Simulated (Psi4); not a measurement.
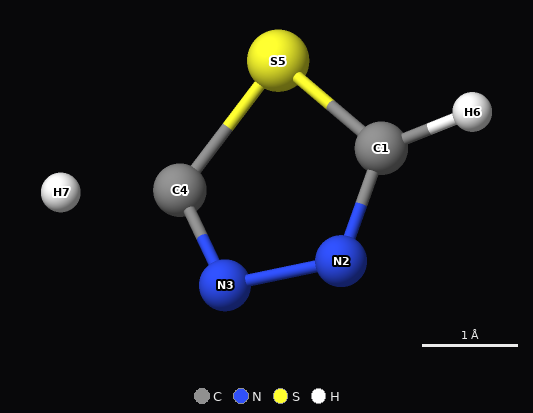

Fig. 1: The structure as given in the input (ball-and-stick view, seen at an oblique angle; atoms are numbered from 1 in the order of the input). Sticks are drawn by distance; a stretched bond gets none, so the picture shows separate pieces. Bond lengths as drawn: C–H 1.08 Å, C–N 1.29 Å, C–S 1.71 Å and N–N 1.35 Å.

## Run report: C$_{2}$H$_{2}$N$_{2}$S, energy and gradient calculation

System: C$_{2}$H$_{2}$N$_{2}$S (1,3,4-Thiadiazole).
Method: M06-2X/def2-SVP, RKS (Psi4 1.11).

A bond length was changed on purpose from its optimised value.

**Output**
```
gradient() will perform analytic gradient computation.

   => Loading Basis Set <=

    Name: DEF2-SVP
    Role: ORBITAL
    Keyword: BASIS

         ---------------------------------------------------------
                                   SCF
                              RKS Reference
                        1 Threads,   2098 MiB Core
         ---------------------------------------------------------

  ==> Geometry <==

    Molecular point group: c1
    Full point group: C1

    Geometry (in Angstrom), charge = 0, multiplicity = 1:

       Center              X                  Y                   Z               Mass
    ------------   -----------------  -----------------  -----------------  -----------------
         C           -0.000010627920     1.116842550464    -0.377579963909    12.000000000000
         N           -0.000010627920     1.116842550464     0.917321036091    14.003074004430
         N           -0.000010627920    -0.131215201205     1.435794661832    14.003074004430
         C           -0.000030664243    -1.048736753762     0.522043640680    12.000000000000
         S            0.000026099620    -0.444594913286    -1.079961007125    31.972071174400
         H           -0.000002097975     2.021897775963    -0.968385544797     1.007825032230
         H           -0.000038887185    -2.423219482206     0.813768235358     1.007825032230

  Running in c1 symmetry.

  Rotational constants: A =      0.29375  B =      0.18861  C =      0.11486 [cm^-1]
  Rotational constants: A =   8806.54285  B =   5654.35201  C =   3443.44481 [MHz]
  Nuclear repulsion =  207.061454626783927

  Charge       = 0
  Multiplicity = 1
  Electrons    = 44
  Nalpha       = 22
  Nbeta        = 22

  ==> Algorithm <==

  SCF Algorithm Type is PK.
  DIIS enabled.
  MOM disabled.
  Fractional occupation disabled.
  Guess Type is SAD.
  Energy threshold   = 1.00e-09
  Density threshold  = 1.00e-08
  Integral threshold = 1.00e-12

  ==> Primary Basis <==

  Basis Set: DEF2-SVP
    Blend: DEF2-SVP
    Number of shells: 38
    Number of basis functions: 84
    Number of Cartesian functions: 89
    Spherical Harmonics?: true
    Max angular momentum: 2

  ==> DFT Potential <==

   => LibXC <=

    Version 7.1.2

   => Composite Functional: M06-2X <=

    Deriv               =              1
    GGA                 =           TRUE
    Meta                =           TRUE

    Exchange Hybrid     =           TRUE
    MP2 Hybrid          =          FALSE

   => Exchange Functionals <=

    1.0000   XC_HYB_MGGA_X_M06_2X

   => Exact (HF) Exchange <=

    0.5400               HF

   => Correlation Functionals <=

    1.0000   XC_MGGA_C_M06_2X

   => LibXC Density Thresholds  <==

    XC_MGGA_C_M06_2X:  1.00E-12
    XC_HYB_MGGA_X_M06_2X:  1.00E-15

   => Molecular Quadrature <=

    Radial Scheme          =       TREUTLER
    Pruning Scheme         =           NONE
    Nuclear Scheme         =       TREUTLER

    Blocking Scheme        =         OCTREE
    BS radius alpha        =              1
    Pruning alpha          =              1
    Radial Points          =             99
    Spherical Points       =            590
    Total Points           =         381908
    Total Blocks           =           2764
    Max Points             =            256
    Max Functions          =             84
    Weights Tolerance      =       1.00E-15

  ==> Integral Setup <==

  Using in-core PK algorithm.
   Calculation information:
      Number of atoms:                   7
      Number of AO shells:              38
      Number of primitives:             76
      Number of atomic orbitals:        89
      Number of basis functions:        84

      Integral cutoff                 1.00e-12
      Number of threads:                 1

  Performing in-core PK
  Using 12748470 doubles for integral storage.
  We computed 261665 shell quartets total.
  Whereas there are 274911 unique shell quartets.

  ==> DiskJK: Disk-Based J/K Matrices <==

    J tasked:                  Yes
    K tasked:                  Yes
    wK tasked:                  No
    Memory [MiB]:              379
    Schwarz Cutoff:          1E-12

  Cached 50.0% of DFT collocation blocks in 0.952 [GiB].

  Minimum eigenvalue in the overlap matrix is 3.2714864571E-03.
  Reciprocal condition number of the overlap matrix is 6.1203194933E-04.
    Using symmetric orthogonalization.

  ==> Pre-Iterations <==

  SCF Guess: Superposition of Atomic Densities via on-the-fly atomic UHF (no occupation information).

   -------------------------
    Irrep   Nso     Nmo
   -------------------------
     A         84      84
   -------------------------
    Total      84      84
   -------------------------

  ==> Iterations <==

                        Total Energy        Delta E     RMS |[F,P]|

   @RKS iter SAD:  -584.55920483219222   -5.84559e+02   0.00000e+00
   @RKS iter   1:  -584.51954119445418    3.96636e-02   6.00575e-03 DIIS/ADIIS
   @RKS iter   2:  -584.34453484912251    1.75006e-01   9.36991e-03 DIIS/ADIIS
   @RKS iter   3:  -584.66345423740199   -3.18919e-01   1.17220e-03 DIIS/ADIIS
   @RKS iter   4:  -584.66732168546639   -3.86745e-03   5.96770e-04 DIIS/ADIIS
   @RKS iter   5:  -584.66851206736555   -1.19038e-03   1.20584e-04 DIIS/ADIIS
   @RKS iter   6:  -584.66858383231317   -7.17649e-05   2.45141e-05 DIIS
   @RKS iter   7:  -584.66858830438844   -4.47208e-06   1.05782e-05 DIIS
   @RKS iter   8:  -584.66858905841093   -7.54022e-07   5.64801e-06 DIIS
   @RKS iter   9:  -584.66858919274637   -1.34335e-07   9.73660e-07 DIIS
   @RKS iter  10:  -584.66858919998106   -7.23469e-09   1.87509e-07 DIIS
   @RKS iter  11:  -584.66858920031348   -3.32420e-10   1.35490e-07 DIIS
   @RKS iter  12:  -584.66858920037885   -6.53699e-11   3.77069e-08 DIIS
   @RKS iter  13:  -584.66858920038646   -7.61702e-12   5.25555e-09 DIIS
  Energy and wave function converged.

  ==> Post-Iterations <==

   Electrons on quadrature grid:
      Ntotal   =   43.9999996439 ; deviation = -3.561e-07

    Orbital Energies [Eh]
    ---------------------

    Doubly Occupied:

       1A    -89.960156     2A    -14.799761     3A    -14.798715
       4A    -10.650448     5A    -10.630465     6A     -8.327808
       7A     -6.249696     8A     -6.247592     9A     -6.245597
      10A     -1.156741    11A     -0.925093    12A     -0.918877
      13A     -0.707362    14A     -0.660775    15A     -0.582321
      16A     -0.529226    17A     -0.501717    18A     -0.468386
      19A     -0.381265    20A     -0.366977    21A     -0.355780
      22A     -0.336228

    Virtual:

      23A     -0.006177    24A      0.042998    25A      0.064758
      26A      0.065193    27A      0.126611    28A      0.183633
      29A      0.242653    30A      0.272085    31A      0.363267
      32A      0.418671    33A      0.452650    34A      0.480929
      35A      0.516829    36A      0.517256    37A      0.534283
      38A      0.569317    39A      0.622289    40A      0.635879
      41A      0.685926    42A      0.694919    43A      0.709518
      44A      0.720477    45A      0.738236    46A      0.749013
      47A      0.793303    48A      0.852716    49A      0.871336
      50A      0.893416    51A      0.930963    52A      0.946928
      53A      0.992979    54A      1.126540    55A      1.142172
      56A      1.158437    57A      1.173993    58A      1.205889
      59A      1.358124    60A      1.411918    61A      1.553209
      62A      1.630847    63A      1.697768    64A      1.706962
      65A      1.755587    66A      1.801627    67A      1.814552
      68A      1.948187    69A      1.966714    70A      2.117218
      71A      2.130962    72A      2.175165    73A      2.237100
      74A      2.357706    75A      2.465557    76A      2.561737
      77A      2.588661    78A      2.729331    79A      2.811254
      80A      2.864469    81A      2.950692    82A      3.027711
      83A      3.320528    84A      3.416172

    Final Occupation by Irrep:
              A
    DOCC [    22 ]
    NA   [    22 ]
    NB   [    22 ]

  @RKS Final Energy:  -584.66858920038646

   => Energetics <=

    Nuclear Repulsion Energy =            207.0614546267839273
    One-Electron Energy =               -1211.9832803086014792
    Two-Electron Energy =                 444.5913978066805612
    DFT Exchange-Correlation Energy =     -24.3381613252493025
    Empirical Dispersion Energy =           0.0000000000000000
    VV10 Nonlocal Energy =                  0.0000000000000000
    Total Energy =                       -584.6685892003863501

Computation Completed

Properties will be evaluated at   0.000000,   0.000000,   0.000000 [a0]

Properties computed using the SCF density matrix

 Multipole Moments:

 ------------------------------------------------------------------------------------
     Multipole            Electronic (a.u.)      Nuclear  (a.u.)        Total (a.u.)
 ------------------------------------------------------------------------------------

 L = 1.  Multiply by 2.5417464519 to convert [e a0] to [Debye]
 Dipole X            :          0.0000471           -0.0000377            0.0000094
 Dipole Y            :         -0.1343282           -0.3908220           -0.5251502
 Dipole Z            :         -1.0399840           -0.1802827           -1.2202667
 Magnitude           :                                                    1.3284704

 ------------------------------------------------------------------------------------

	total time  =         24 seconds =       0.40 minutes

         ------------------------------------------------------------
                                   SCF GRAD
         ------------------------------------------------------------

  ==> Geometry <==

    Molecular point group: c1
    Full point group: C1

    Geometry (in Angstrom), charge = 0, multiplicity = 1:

       Center              X                  Y                   Z               Mass
    ------------   -----------------  -----------------  -----------------  -----------------
         C           -0.000010627920     1.116842550464    -0.377579963909    12.000000000000
         N           -0.000010627920     1.116842550464     0.917321036091    14.003074004430
         N           -0.000010627920    -0.131215201205     1.435794661832    14.003074004430
         C           -0.000030664243    -1.048736753762     0.522043640680    12.000000000000
         S            0.000026099620    -0.444594913286    -1.079961007125    31.972071174400
         H           -0.000002097975     2.021897775963    -0.968385544797     1.007825032230
         H           -0.000038887185    -2.423219482206     0.813768235358     1.007825032230

  Nuclear repulsion =  207.061454626783927

  ==> Basis Set <==

  Basis Set: DEF2-SVP
    Blend: DEF2-SVP
    Number of shells: 38
    Number of basis functions: 84
    Number of Cartesian functions: 89
    Spherical Harmonics?: true
    Max angular momentum: 2

  ==> DirectJKGrad: Integral-Direct SCF Gradients <==

    Gradient:                    1
    J tasked:                  Yes
    K tasked:                  Yes
    wK tasked:                  No
    Integrals threads:           1
    Schwarz Cutoff:          1E-12

  ==> DFT Potential <==

   => LibXC <=

    Version 7.1.2

   => Composite Functional: M06-2X <=

    Deriv               =              1
    GGA                 =           TRUE
    Meta                =           TRUE

    Exchange Hybrid     =           TRUE
    MP2 Hybrid          =          FALSE

   => Exchange Functionals <=

    1.0000   XC_HYB_MGGA_X_M06_2X

   => Exact (HF) Exchange <=

    0.5400               HF

   => Correlation Functionals <=

    1.0000   XC_MGGA_C_M06_2X

   => LibXC Density Thresholds  <==

    XC_MGGA_C_M06_2X:  1.00E-12
    XC_HYB_MGGA_X_M06_2X:  1.00E-15

   => Molecular Quadrature <=

    Radial Scheme          =       TREUTLER
    Pruning Scheme         =           NONE
    Nuclear Scheme         =       TREUTLER

    Blocking Scheme        =         OCTREE
    BS radius alpha        =              1
    Pruning alpha          =              1
    Radial Points          =             99
    Spherical Points       =            590
    Total Points           =         381908
    Total Blocks           =           2764
    Max Points             =            256
    Max Functions          =             84
    Weights Tolerance      =       1.00E-15

  -Total Gradient:
     Atom            X                  Y                   Z
    ------   -----------------  -----------------  -----------------
       1       -0.000003945414    -0.001779912204    -0.005388927609
       2        0.000000749471    -0.000950365000     0.000196284508
       3        0.000004415924     0.008363735382     0.000105106448
       4       -0.000004972300     0.089710513728    -0.029097834979
       5        0.000004461487     0.007215797610     0.010009507011
       6        0.000000103334    -0.005492875009     0.003521710174
       7       -0.000000771585    -0.097069278443     0.020708090641

	total time  =          4 seconds =       0.07 minutes

Properties will be evaluated at   0.000000,   0.000000,   0.000000 [a0]
OEProp: No title given, name of density matrix used for the following properties is 'SCF density'

 Multipole Moments:

 ------------------------------------------------------------------------------------
     Multipole            Electronic (a.u.)      Nuclear  (a.u.)        Total (a.u.)
 ------------------------------------------------------------------------------------

 L = 1.  Multiply by 2.5417464519 to convert [e a0] to [Debye]
 Dipole X            :          0.0000471           -0.0000377            0.0000094
 Dipole Y            :         -0.1343282           -0.3908220           -0.5251502
 Dipole Z            :         -1.0399840           -0.1802827           -1.2202667
 Magnitude           :                                                    1.3284704

 L = 2.  Multiply by 1.3450342976 to convert [e a0^2] to [Debye ang]
 Quadrupole XX       :        -27.1932401            0.0000001          -27.1932400
 Quadrupole XY       :          0.0002189           -0.0001688            0.0000501
 Quadrupole XZ       :          0.0025668           -0.0025984           -0.0000316
 Quadrupole YY       :       -151.8430128          128.7643729          -23.0786399
 Quadrupole YZ       :        -16.7703223           13.5344797           -3.2358426
 Quadrupole ZZ       :       -183.4732243          153.8147193          -29.6585050
 Traceless XX        :         93.6432523          -94.1930307           -0.5497784
 Traceless YY        :        -31.0065204           34.5713422            3.5648217
 Traceless ZZ        :        -62.6367319           59.6216885           -3.0150434

 ------------------------------------------------------------------------------------
  Mulliken Charges: (a.u.)
   Center  Symbol    Alpha    Beta     Spin     Total
       1     C     3.00855  3.00855  0.00000 -0.01710
       2     N     3.55623  3.55623  0.00000 -0.11246
       3     N     3.55687  3.55687  0.00000 -0.11373
       4     C     3.05088  3.05088  0.00000 -0.10175
       5     S     7.95760  7.95760  0.00000  0.08480
       6     H     0.45451  0.45451  0.00000  0.09097
       7     H     0.41536  0.41536  0.00000  0.16927

   Total alpha = 22.00000, Total beta = 22.00000, Total charge = -0.00000

  Lowdin Charges: (a.u.)
   Center  Symbol    Alpha    Beta     Spin     Total
       1     C     3.07767  3.07767  0.00000 -0.15535
       2     N     3.54151  3.54151  0.00000 -0.08303
       3     N     3.54694  3.54694  0.00000 -0.09388
       4     C     3.10828  3.10828  0.00000 -0.21656
       5     S     7.79535  7.79535  0.00000  0.40930
       6     H     0.48304  0.48304  0.00000  0.03391
       7     H     0.44720  0.44720  0.00000  0.10559

  Total alpha = 22.00000, Total beta = 22.00000, Total charge = -0.00000
```

**Standard output**
```
gradient / Eh bohr^-1
[[-4.0000e-06 -1.7800e-03 -5.3890e-03]
 [ 1.0000e-06 -9.5000e-04  1.9600e-04]
 [ 4.0000e-06  8.3640e-03  1.0500e-04]
 [-5.0000e-06  8.9711e-02 -2.9098e-02]
 [ 4.0000e-06  7.2160e-03  1.0010e-02]
 [ 0.0000e+00 -5.4930e-03  3.5220e-03]
 [-1.0000e-06 -9.7069e-02  2.0708e-02]]
energy = -584.6685892004 Eh
```

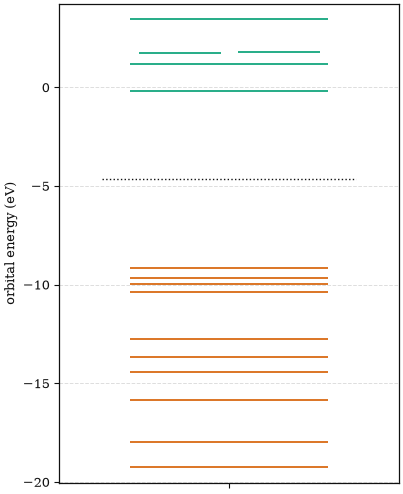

Fig. 2: Orbital energies near the frontier; the dotted line parts filled from empty levels, and levels within 0.02 eV of each other stand side by side. Highest filled −9.15 eV, lowest empty −0.17 eV, 8.98 eV apart.

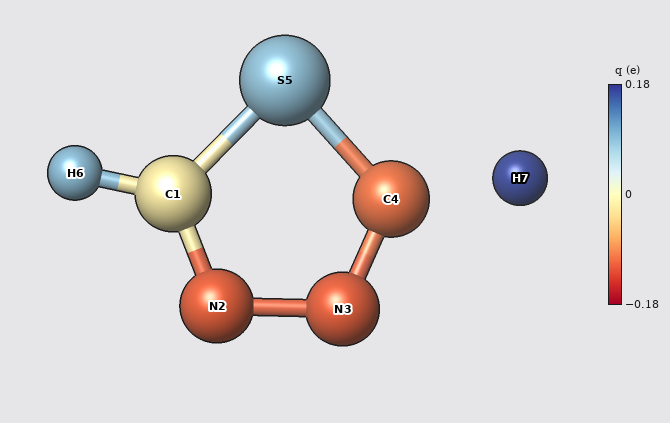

Fig. 3: Mulliken charges, as the colour of each atom (ball-and-stick view, seen on its broad side; atoms are numbered from 1 in the order of the input). By element: C −0.10 to −0.02, N −0.11, S +0.08 and H +0.09 to +0.17 e.

This output came from the following input.

**Input (run.py)**
```python
import psi4

psi4.set_memory('2200 MB')
psi4.set_num_threads(1)
psi4.core.set_output_file('c2h2n2s.out', False)

molecule = psi4.geometry("""
C
N 1 1.294901
N 2 1.351467 1 112.55919
C 3 1.294908 2 112.55878 1 -0.00096
S 4 1.712135 3 114.21976 2 0.00285
H 1 1.080822 2 123.13586 3 -179.99946
H 4 1.4051 3 123.13515 2 -179.99981
symmetry c1
no_reorient
no_com
""")

psi4.set_options({
    'basis': 'def2-SVP',
    'puream': True,
    'e_convergence': 1e-09,
    'd_convergence': 1e-08,
    'scf_type': 'pk',
    'dft_radial_points': 99,
    'dft_spherical_points': 590,
})

energy_value, wavefunction = psi4.gradient("m06-2x", return_wfn=True)
psi4.oeprop(wavefunction, "MULLIKEN_CHARGES", "QUADRUPOLE", "LOWDIN_CHARGES")
print('gradient / Eh bohr^-1')
print(energy_value.np.round(6))
print(f'energy = {wavefunction.energy():.10f} Eh')
```

Launch command:
```bash
python run.py
```

**Results in brief**

```csv
quantity,value
outcome,converged
total energy,−584.668589 hartree
basis functions,84
largest force,5.104 eV/Å
HOMO,−9.15 eV
LUMO,−0.17 eV
dipole moment,3.38 D
hardware,"1 thread of Intel Xeon (Granite Rapids), 64 GiB of memory available, shared host"
wall time,29 s
peak memory,1.3 GiB
```
